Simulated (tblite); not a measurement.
## Run report: C4H7ClO2Si, geometry relaxation (part 1 of 2)

The run: geometry relaxation of C4H7ClO2Si. Method and program: GFN2-xTB geometry optimisation, gas phase (tblite 0.8.0).

It belongs to a series of runs on one base structure; here: H on C replaced by Cl.

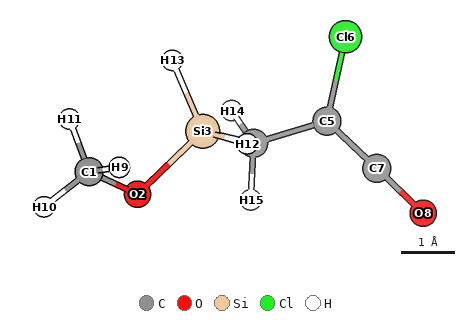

**Figure 1.** The starting structure (ball-and-stick view, seen at a tilt; atoms are numbered from 1 in the order of the input).

**Results in brief**

```tsv
quantity	value
outcome	converged
total energy	−722.3900 eV
hardware	1 CPU thread, shared host
wall time	1.1 s
peak memory	0.18 GiB
```

**Input**
```
{"job": {"kind": "relax", "xc": "GFN2-xTB", "basis": "xTB"}, "charge": 0, "multiplicity": 1}
C     -2.774200    -0.504600     0.250400
O     -1.543700    -0.970100    -0.235400
Si    -0.423200     0.290100     0.150900
C      1.091100    -0.027700    -0.916800
C      2.231900     0.493900    -0.076700
Cl     2.327800     2.163900     0.401800
C      3.171900    -0.365200     0.255800
O      4.041900    -1.183200     0.579700
H     -2.602400    -0.313000     1.317900
H     -3.597600    -1.207000     0.071900
H     -2.992500     0.444600    -0.322800
H     -0.089600     0.196100     1.575800
H     -0.992200     1.612300    -0.163800
H      1.002300     0.503900    -1.865400
H      1.144000    -1.126000    -1.045200
```

The first line tells a small driver script what to run in tblite; the rest is the geometry in Å.

Run as:
```bash
OMP_NUM_THREADS=1 python <driver script> task.json out
```

**What the program printed**
```
step      E/eV     max force
  0    -721.49411    5.500
  1    -721.54312   11.088
  2    -721.91660    2.343
  3    -721.97758    0.685
  4    -722.03534    0.915
  5    -722.08528    0.999
  6    -722.12559    0.535
  7    -722.16922    0.582
  8    -722.20788    0.920
  9    -722.23314    0.650
 10    -722.24734    0.284
 11    -722.25697    0.253
 12    -722.26896    0.502
 13    -722.28311    0.545
 14    -722.29560    0.384
 15    -722.30497    0.309
 16    -722.31506    0.361
 17    -722.32572    0.487
 18    -722.33342    0.324
 19    -722.33828    0.212
 20    -722.34186    0.166
 21    -722.34492    0.237
 22    -722.34770    0.163
 23    -722.35021    0.140
 24    -722.35296    0.160
 25    -722.35641    0.282
 26    -722.36010    0.278
 27    -722.36342    0.156
 28    -722.36645    0.120
 29    -722.36936    0.148
 30    -722.37179    0.162
 31    -722.37358    0.106
 32    -722.37493    0.083
 33    -722.37615    0.086
 34    -722.37730    0.101
 35    -722.37821    0.077
 36    -722.37892    0.075
 37    -722.37963    0.081
 38    -722.38036    0.105
 39    -722.38102    0.081
 40    -722.38157    0.056
 41    -722.38211    0.071
 42    -722.38273    0.076
 43    -722.38342    0.065
 44    -722.38404    0.058
 45    -722.38455    0.053
 46    -722.38499    0.075
 47    -722.38544    0.063
 48    -722.38592    0.054
 49    -722.38634    0.054
 50    -722.38673    0.073
 51    -722.38706    0.070
 52    -722.38733    0.037
 53    -722.38754    0.032
 54    -722.38769    0.036
 55    -722.38779    0.037
 56    -722.38786    0.021
 57    -722.38793    0.023
 58    -722.38803    0.037
 59    -722.38815    0.051
 60    -722.38826    0.047
 61    -722.38835    0.030
 62    -722.38844    0.026
 63    -722.38852    0.034
 64    -722.38858    0.033
 65    -722.38863    0.021
 66    -722.38868    0.023
 67    -722.38874    0.037
 68    -722.38882    0.046
 69    -722.38891    0.039
 70    -722.38900    0.026
 71    -722.38909    0.031
 72    -722.38920    0.050
 73    -722.38932    0.051
 74    -722.38941    0.030
 75    -722.38946    0.017
 76    -722.38950    0.028
 77    -722.38955    0.038
 78    -722.38960    0.033
 79    -722.38963    0.016
 80    -722.38965    0.017
 81    -722.38968    0.030
 82    -722.38972    0.049
 83    -722.38981    0.060
 84    -722.38990    0.048
 85    -722.38995    0.020
 86    -722.38996    0.009
```

**Trajectory as extended XYZ (Å, eV, eV/Å), 32 of the 87 frames kept, from step=0 to step=86**
```
15
Properties=species:S:1:pos:R:3:forces:R:3 step=0 energy=-721.49411
C    -2.7742   -0.5046    0.2504   -0.2720   0.6060  -0.4690
O    -1.5437   -0.9701   -0.2354    1.3550   1.8530   0.3690
Si   -0.4232    0.2901    0.1509   -1.0290  -1.3040  -0.3660
C     1.0911   -0.0277   -0.9168   -0.1780  -0.0770   0.5420
C     2.2319    0.4939   -0.0767    1.0840  -1.4850  -0.3860
Cl    2.3278    2.1639    0.4018   -0.1690  -0.3330  -0.1190
C     3.1719   -0.3652    0.2558    3.1870  -2.3720   1.3050
O     4.0419   -1.1832    0.5797   -3.9400   3.5470  -1.4630
H    -2.6024   -0.3130    1.3179   -0.8590   0.1310  -0.2650
H    -3.5976   -1.2070    0.0719    0.4580  -0.0360   0.1140
H    -2.9925    0.4446   -0.3228   -0.3000  -0.8200   0.9410
H    -0.0896    0.1961    1.5758   -0.1260  -0.0020  -0.0660
H    -0.9922    1.6123   -0.1638    0.0790  -0.1510   0.0390
H     1.0023    0.5039   -1.8654    0.3110  -0.2940   0.0470
H     1.1440   -1.1260   -1.0452    0.3990   0.7380  -0.2240
15
Properties=species:S:1:pos:R:3:forces:R:3 step=3 energy=-721.97758
C    -2.7766   -0.4940    0.2425    0.0320  -0.0360   0.0130
O    -1.5146   -0.9160   -0.2260   -0.0480   0.4860  -0.0140
Si   -0.4442    0.2624    0.1440    0.1610   0.1790   0.1170
C     1.0887   -0.0276   -0.8991   -0.0970   0.0060   0.0690
C     2.2542    0.4598   -0.0948    0.3280  -0.2000  -0.2550
Cl    2.3228    2.1453    0.3964   -0.1080  -0.4160  -0.1320
C     3.1926   -0.3635    0.2675    0.2990  -0.0610   0.1410
O     4.0052   -1.1536    0.5660   -0.3630   0.3550  -0.1270
H    -2.6348   -0.3076    1.3080   -0.6700   0.1350  -0.0390
H    -3.5801   -1.2109    0.0738    0.3760  -0.2310  -0.0570
H    -3.0068    0.4263   -0.2955   -0.4260  -0.0040   0.3420
H    -0.0951    0.1961    1.5717   -0.1250   0.0030  -0.0770
H    -0.9884    1.6042   -0.1617    0.1020  -0.1870   0.0500
H     1.0141    0.4924   -1.8601    0.2210  -0.2150   0.1780
H     1.1586   -1.1054   -1.0547    0.3180   0.1860  -0.2090
15
Properties=species:S:1:pos:R:3:forces:R:3 step=6 energy=-722.12559
C    -2.7796   -0.4929    0.2444   -0.2970   0.1360   0.0560
O    -1.5166   -0.8471   -0.2284   -0.0650  -0.0170   0.0040
Si   -0.4244    0.2838    0.1589    0.0600   0.0430   0.0030
C     1.0889   -0.0318   -0.8859    0.2410  -0.1650  -0.2350
C     2.2782    0.4478   -0.1412    0.3690  -0.1370   0.1240
Cl    2.3071    2.0941    0.3794   -0.0650   0.3710   0.0520
C     3.2092   -0.3505    0.2771   -0.3230   0.0310  -0.1830
O     4.0033   -1.1484    0.5660    0.4490  -0.2380   0.1670
H    -2.7313   -0.2892    1.3084   -0.1340  -0.0430   0.2480
H    -3.5275   -1.2514    0.0624    0.0770  -0.3650  -0.1840
H    -3.0732    0.4275   -0.2478   -0.3670   0.1470  -0.0590
H    -0.1109    0.1966    1.5697    0.0620   0.0060   0.3590
H    -0.9755    1.5874   -0.1558   -0.0220   0.3970  -0.0410
H     1.0441    0.4678   -1.8436   -0.0680   0.1800  -0.2500
H     1.2037   -1.0857   -1.0856    0.0820  -0.3460  -0.0610
15
Properties=species:S:1:pos:R:3:forces:R:3 step=8 energy=-722.20788
C    -2.8072   -0.4829    0.2512   -0.2550  -0.0180   0.0650
O    -1.5278   -0.7952   -0.2287   -0.1440   0.2590   0.3000
Si   -0.4013    0.3072    0.1719   -0.0850  -0.1430  -0.0880
C     1.1093   -0.0484   -0.8961    0.2130  -0.0440  -0.1510
C     2.3156    0.4384   -0.1708   -0.2810   0.2380  -0.0230
Cl    2.2897    2.0836    0.3699    0.0090   0.2850   0.0310
C     3.2195   -0.3603    0.2787    0.5890  -0.6750   0.2110
O     4.0268   -1.1517    0.5753   -0.0120   0.1810  -0.0180
H    -2.8167   -0.2798    1.3281    0.1510  -0.2410  -0.0720
H    -3.4793   -1.3116    0.0381    0.0110   0.0340  -0.0840
H    -3.1560    0.4399   -0.2165   -0.1850  -0.1520  -0.1570
H    -0.1180    0.1978    1.5967    0.0960   0.0400   0.1440
H    -0.9660    1.6070   -0.1542    0.0940   0.3490  -0.0010
H     1.0616    0.4634   -1.8507   -0.1260   0.1310  -0.1810
H     1.2452   -1.0995   -1.1147   -0.0730  -0.2450   0.0250
15
Properties=species:S:1:pos:R:3:forces:R:3 step=11 energy=-722.25697
C    -2.8411   -0.4794    0.2577   -0.0010  -0.0470  -0.0210
O    -1.5486   -0.7538   -0.2049    0.0030   0.0810   0.0470
Si   -0.3921    0.3179    0.1730    0.0490   0.1560   0.0150
C     1.1306   -0.0599   -0.9144   -0.1110   0.0390   0.0850
C     2.3341    0.4346   -0.1740    0.0300  -0.1380   0.0710
Cl    2.2840    2.0982    0.3663    0.0780  -0.1740  -0.0610
C     3.2356   -0.3831    0.2816   -0.0690   0.2300  -0.0430
O     4.0555   -1.1545    0.5847    0.0770  -0.0150   0.0080
H    -2.8444   -0.2984    1.3349   -0.0050  -0.1450  -0.0060
H    -3.4608   -1.3384    0.0186   -0.1500   0.0370  -0.0160
H    -3.2149    0.4309   -0.2172   -0.1430  -0.1530  -0.0650
H    -0.1118    0.2036    1.6163    0.0720   0.0730  -0.1820
H    -0.9471    1.6440   -0.1513    0.2410   0.0200   0.0730
H     1.0589    0.4697   -1.8678    0.0040  -0.0940   0.0670
H     1.2576   -1.1234   -1.1257   -0.0740   0.1320   0.0290
15
Properties=species:S:1:pos:R:3:forces:R:3 step=14 energy=-722.29560
C    -2.8792   -0.4869    0.2607    0.0340  -0.0630  -0.0550
O    -1.5674   -0.6839   -0.1720    0.0680  -0.1970  -0.3230
Si   -0.3777    0.3542    0.1761   -0.0630   0.0520   0.0180
C     1.1349   -0.0643   -0.9141   -0.0880  -0.0160   0.0770
C     2.3458    0.4125   -0.1741    0.0550  -0.1060   0.0340
Cl    2.2937    2.0773    0.3496    0.1150  -0.0370  -0.0030
C     3.2647   -0.3849    0.2853   -0.2220   0.1660  -0.1540
O     4.0910   -1.1480    0.5924    0.0970   0.0110   0.0320
H    -2.8852   -0.3463    1.3392   -0.1780   0.0380   0.0920
H    -3.4645   -1.3624   -0.0058   -0.0320  -0.1150   0.0060
H    -3.3115    0.3894   -0.2253   -0.0060   0.0390   0.0740
H    -0.0893    0.2252    1.6045    0.1410   0.0630   0.0440
H    -0.8768    1.6930   -0.1338    0.1360   0.1800   0.0060
H     1.0598    0.4571   -1.8715    0.0620  -0.0170   0.0830
H     1.2573   -1.1237   -1.1330   -0.1200   0.0020   0.0690
15
Properties=species:S:1:pos:R:3:forces:R:3 step=17 energy=-722.32572
C    -2.8998   -0.5053    0.2555   -0.0120  -0.0480  -0.0070
O    -1.5763   -0.6552   -0.1893   -0.1310   0.1190  -0.0160
Si   -0.3829    0.3851    0.1789   -0.1670  -0.1040  -0.0160
C     1.1229   -0.0673   -0.9004    0.0000  -0.0270  -0.0270
C     2.3437    0.3903   -0.1716   -0.2120   0.1540  -0.0730
Cl    2.3230    2.0563    0.3365    0.1060   0.1320   0.0310
C     3.2786   -0.3829    0.2747    0.2840  -0.3870   0.0810
O     4.1196   -1.1283    0.5975   -0.0930   0.1930  -0.0530
H    -2.9331   -0.3819    1.3445   -0.0010   0.0250  -0.1970
H    -3.4747   -1.3902   -0.0209    0.1600  -0.0890   0.0050
H    -3.3764    0.3570   -0.2220    0.1490   0.0170   0.1190
H    -0.0491    0.2525    1.5966    0.0300   0.0220   0.0660
H    -0.7992    1.7561   -0.1183    0.0130   0.0700   0.0010
H     1.0679    0.4452   -1.8604    0.0020   0.0730  -0.0140
H     1.2314   -1.1235   -1.1233   -0.1290  -0.1490   0.0980
15
Properties=species:S:1:pos:R:3:forces:R:3 step=19 energy=-722.33828
C    -2.9055   -0.5161    0.2508   -0.0330  -0.0120  -0.0380
O    -1.5850   -0.6493   -0.2049   -0.0590   0.1770   0.1010
Si   -0.3962    0.3910    0.1791    0.0190   0.0150   0.0090
C     1.1142   -0.0699   -0.8960   -0.0370  -0.0020  -0.0070
C     2.3364    0.3850   -0.1683   -0.0320  -0.0010   0.0130
Cl    2.3438    2.0582    0.3349    0.0830   0.0080  -0.0090
C     3.2804   -0.3895    0.2667    0.0120  -0.0520   0.0070
O     4.1317   -1.1160    0.5986    0.0140   0.0480  -0.0270
H    -2.9466   -0.3914    1.3369    0.0780  -0.0100  -0.0990
H    -3.4726   -1.4054   -0.0244    0.1320  -0.0750  -0.0290
H    -3.3831    0.3493   -0.2146    0.0570   0.0310   0.0340
H    -0.0305    0.2643    1.5974   -0.0840   0.0020  -0.0560
H    -0.7704    1.7839   -0.1129   -0.0270  -0.1040   0.0310
H     1.0705    0.4461   -1.8556   -0.0340   0.0030  -0.0110
H     1.2085   -1.1322   -1.1097   -0.0880  -0.0300   0.0810
15
Properties=species:S:1:pos:R:3:forces:R:3 step=22 energy=-722.34770
C    -2.9203   -0.5233    0.2444    0.0440   0.0460  -0.0010
O    -1.5985   -0.6103   -0.2016    0.0840  -0.0390  -0.0650
Si   -0.3969    0.4050    0.1820    0.0630   0.0650   0.0160
C     1.1072   -0.0736   -0.8936   -0.0150   0.0180   0.0270
C     2.3340    0.3750   -0.1680    0.0420  -0.0760   0.0270
Cl    2.3682    2.0542    0.3286    0.0620  -0.0650  -0.0310
C     3.2848   -0.3973    0.2617   -0.1050   0.1180  -0.0400
O     4.1506   -1.1028    0.5984    0.0460  -0.0260  -0.0090
H    -2.9622   -0.4053    1.3262    0.0310  -0.0340   0.0980
H    -3.4495   -1.4336   -0.0375    0.0560   0.0140  -0.0580
H    -3.4061    0.3430   -0.2046   -0.0800   0.0070  -0.0620
H    -0.0267    0.2752    1.5940   -0.0670  -0.0170   0.0360
H    -0.7448    1.8001   -0.1031   -0.0620   0.0020   0.0070
H     1.0697    0.4430   -1.8544   -0.0420  -0.0600   0.0070
H     1.1864   -1.1412   -1.0945   -0.0590   0.0470   0.0490
15
Properties=species:S:1:pos:R:3:forces:R:3 step=25 energy=-722.35641
C    -2.9227   -0.5260    0.2368    0.0780   0.0010   0.0260
O    -1.5980   -0.5793   -0.2106    0.0280  -0.0260  -0.0560
Si   -0.3945    0.4274    0.1873   -0.1070  -0.0020   0.0470
C     1.0935   -0.0722   -0.8835    0.0120  -0.0060   0.0090
C     2.3253    0.3591   -0.1639   -0.0430   0.0870  -0.0780
Cl    2.4094    2.0397    0.3173    0.0060   0.0350  -0.0150
C     3.2865   -0.3988    0.2543    0.2070  -0.1860   0.0470
O     4.1688   -1.0851    0.5925   -0.0460   0.0310  -0.0180
H    -2.9636   -0.4276    1.3245    0.0120  -0.0110  -0.0380
H    -3.4198   -1.4527   -0.0583    0.0290   0.0990  -0.0260
H    -3.4328    0.3333   -0.2063   -0.0180  -0.0820   0.0060
H    -0.0328    0.2845    1.5945   -0.0380  -0.0200   0.1390
H    -0.7285    1.8187   -0.0914   -0.0920   0.1500  -0.0160
H     1.0599    0.4291   -1.8505   -0.0240  -0.0300  -0.0330
H     1.1450   -1.1422   -1.0648   -0.0050  -0.0400   0.0050
15
Properties=species:S:1:pos:R:3:forces:R:3 step=28 energy=-722.36645
C    -2.9072   -0.5248    0.2297   -0.0090  -0.0780  -0.0610
O    -1.5873   -0.5624   -0.2315   -0.0360   0.0850   0.0450
Si   -0.4021    0.4509    0.2014   -0.0090   0.0780   0.0440
C     1.0789   -0.0703   -0.8718   -0.0210   0.0010   0.0470
C     2.3220    0.3487   -0.1662    0.1020  -0.0200  -0.0600
Cl    2.4523    2.0321    0.3047   -0.0410   0.0170  -0.0280
C     3.2913   -0.4076    0.2446   -0.0070   0.0010  -0.0510
O     4.1857   -1.0744    0.5851    0.0360  -0.0630   0.0230
H    -2.9491   -0.4440    1.3201    0.0350   0.0130  -0.1110
H    -3.3812   -1.4548   -0.0827   -0.0820  -0.0050   0.0200
H    -3.4466    0.3211   -0.2088    0.0840  -0.0600   0.0610
H    -0.0579    0.2855    1.6177   -0.0620   0.0270  -0.0010
H    -0.7460    1.8451   -0.0834   -0.0350   0.0310   0.0410
H     1.0420    0.4096   -1.8514   -0.0040  -0.0340   0.0340
H     1.1008   -1.1467   -1.0295    0.0480   0.0060  -0.0040
15
Properties=species:S:1:pos:R:3:forces:R:3 step=31 energy=-722.37358
C    -2.9063   -0.5344    0.2184   -0.0210  -0.0050  -0.0130
O    -1.5880   -0.5200   -0.2369    0.0180  -0.0060  -0.0360
Si   -0.4053    0.4852    0.2181    0.0510   0.0140  -0.0310
C     1.0702   -0.0714   -0.8572    0.0390  -0.0020   0.0270
C     2.3356    0.3357   -0.1812    0.0400  -0.0220  -0.0010
Cl    2.4783    2.0230    0.2869   -0.0210  -0.0280  -0.0410
C     3.3059   -0.4198    0.2335   -0.0520   0.0590  -0.0340
O     4.2082   -1.0715    0.5834   -0.0060  -0.0450  -0.0220
H    -2.9515   -0.4628    1.3054    0.0240  -0.0270   0.0430
H    -3.3590   -1.4687   -0.1049   -0.0570  -0.0890  -0.0040
H    -3.4720    0.2984   -0.2012    0.0220   0.0640  -0.0430
H    -0.0808    0.2952    1.6364   -0.0380   0.0610  -0.0150
H    -0.7488    1.8813   -0.0680    0.0110  -0.0070   0.0590
H     1.0304    0.3882   -1.8474   -0.0230   0.0090   0.0640
H     1.0788   -1.1504   -1.0074    0.0130   0.0240   0.0490
15
Properties=species:S:1:pos:R:3:forces:R:3 step=33 energy=-722.37615
C    -2.9047   -0.5402    0.2119   -0.0020   0.0200   0.0210
O    -1.5860   -0.5080   -0.2431    0.0300  -0.0410  -0.0460
Si   -0.4055    0.4979    0.2216   -0.0290  -0.0530  -0.0220
C     1.0669   -0.0706   -0.8477    0.0270  -0.0130  -0.0010
C     2.3389    0.3309   -0.1855   -0.0330   0.0560  -0.0010
Cl    2.4896    2.0180    0.2774   -0.0130   0.0150  -0.0330
C     3.3094   -0.4222    0.2270    0.0650  -0.0480   0.0280
O     4.2130   -1.0715    0.5794   -0.0290  -0.0240  -0.0420
H    -2.9438   -0.4725    1.2999   -0.0060  -0.0310   0.0270
H    -3.3580   -1.4768   -0.1117    0.0190  -0.0210  -0.0070
H    -3.4719    0.2938   -0.2028   -0.0150   0.0500  -0.0360
H    -0.0922    0.3041    1.6399   -0.0210   0.0570   0.0200
H    -0.7495    1.8932   -0.0572    0.0120   0.0250   0.0390
H     1.0230    0.3809   -1.8397   -0.0190   0.0370   0.0070
H     1.0664   -1.1491   -0.9914    0.0150  -0.0280   0.0450
15
Properties=species:S:1:pos:R:3:forces:R:3 step=36 energy=-722.37892
C    -2.8962   -0.5415    0.2071    0.0120   0.0070  -0.0170
O    -1.5775   -0.5189   -0.2560   -0.0210  -0.0180   0.0230
Si   -0.4098    0.4974    0.2221   -0.0220  -0.0130   0.0150
C     1.0672   -0.0700   -0.8400   -0.0230   0.0000   0.0050
C     2.3419    0.3354   -0.1875    0.0050  -0.0060   0.0270
Cl    2.4912    2.0220    0.2678   -0.0010   0.0440  -0.0220
C     3.3099   -0.4242    0.2222   -0.0090   0.0220   0.0060
O     4.2083   -1.0823    0.5700    0.0080  -0.0470  -0.0320
H    -2.9250   -0.4762    1.2971   -0.0280  -0.0090  -0.0370
H    -3.3601   -1.4768   -0.1125    0.0500   0.0560  -0.0050
H    -3.4526    0.3018   -0.2093   -0.0150  -0.0330   0.0290
H    -0.1119    0.3151    1.6468   -0.0180   0.0370  -0.0070
H    -0.7649    1.8950   -0.0455    0.0260  -0.0260   0.0190
H     1.0125    0.3810   -1.8317    0.0080  -0.0030  -0.0090
H     1.0624   -1.1501   -0.9726    0.0290  -0.0120   0.0030
15
Properties=species:S:1:pos:R:3:forces:R:3 step=39 energy=-722.38102
C    -2.8954   -0.5416    0.2025   -0.0040  -0.0130  -0.0010
O    -1.5775   -0.5151   -0.2589   -0.0120   0.0170   0.0200
Si   -0.4129    0.5000    0.2256    0.0430   0.0110   0.0020
C     1.0674   -0.0719   -0.8336    0.0170  -0.0010   0.0230
C     2.3476    0.3362   -0.1877   -0.0020  -0.0020   0.0440
Cl    2.4924    2.0281    0.2533    0.0150   0.0040  -0.0210
C     3.3158   -0.4259    0.2210   -0.0630   0.0390  -0.0330
O     4.2101   -1.0956    0.5581   -0.0230  -0.0070  -0.0320
H    -2.9295   -0.4853    1.2918   -0.0030   0.0120   0.0070
H    -3.3491   -1.4780   -0.1200   -0.0190  -0.0060  -0.0410
H    -3.4601    0.2990   -0.2074    0.0100  -0.0230   0.0050
H    -0.1271    0.3327    1.6528    0.0010  -0.0010   0.0230
H    -0.7618    1.9007   -0.0313    0.0160  -0.0190  -0.0170
H     1.0082    0.3785   -1.8270    0.0210  -0.0400   0.0310
H     1.0677   -1.1538   -0.9611    0.0030   0.0280  -0.0090
15
Properties=species:S:1:pos:R:3:forces:R:3 step=42 energy=-722.38273
C    -2.8980   -0.5471    0.1961   -0.0090  -0.0140   0.0160
O    -1.5802   -0.4947   -0.2600    0.0240   0.0150   0.0030
Si   -0.4118    0.5122    0.2322   -0.0220  -0.0110   0.0340
C     1.0649   -0.0737   -0.8204    0.0000  -0.0030   0.0090
C     2.3474    0.3337   -0.1818   -0.0400   0.0640   0.0030
Cl    2.5095    2.0296    0.2328    0.0080   0.0280  -0.0070
C     3.3194   -0.4273    0.2136    0.0480  -0.0570  -0.0030
O     4.2146   -1.1012    0.5411   -0.0420   0.0070  -0.0230
H    -2.9376   -0.5017    1.2854    0.0030  -0.0040   0.0200
H    -3.3350   -1.4865   -0.1402   -0.0200  -0.0210  -0.0260
H    -3.4780    0.2860   -0.2048    0.0100   0.0220  -0.0230
H    -0.1389    0.3526    1.6618    0.0170  -0.0280   0.0410
H    -0.7458    1.9153   -0.0173   -0.0020   0.0250  -0.0480
H     1.0056    0.3656   -1.8173    0.0200   0.0030  -0.0070
H     1.0597   -1.1548   -0.9431    0.0070  -0.0250   0.0130
```

Hardware: one thread of Arm Neoverse N1. The machine was shared with other jobs.
